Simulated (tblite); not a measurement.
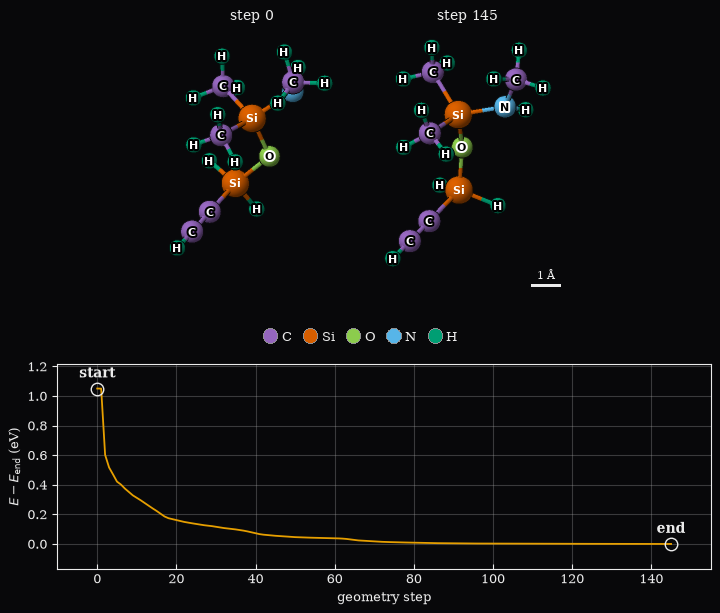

First and last geometry of a relaxation of C$_{5}$H$_{13}$NOSi$_{2}$, with the history of the run. Style: ball-and-stick. Shown from a free direction.

All numbers below come from GFN2-xTB geometry optimisation, gas phase (tblite 0.8.0). 

What do the curves and the structures tell?

Answer. It converged. After 145 geometry steps the energy has fallen by 1.051 eV. The atom that moves furthest after the best rigid fit is an H atom (1.53 Å). By element the largest moves are H 1.53 Å, O 0.90 Å, C 0.66 Å, N 0.55 Å, Si 0.37 Å. Near-neighbour distances that change, for instance: Si–Si 2.870 → 3.172 Å, O–Si 1.704 → 1.616 Å, C–Si 1.799 → 1.855 Å, C–Si 1.849 → 1.898 Å. Among the angles between lasting bonds that change: Si–O–Si 114.8° → 155.2°, Si–N–C 113.8° → 123.9°, C–Si–N 106.7° → 116.2°. Among other motions, groups turn about O–Si by about 85°, O–Si by about 75°, N–Si by about 60°. Cost: 2.7 s on 1 thread of Arm Neoverse N1 (shared host).
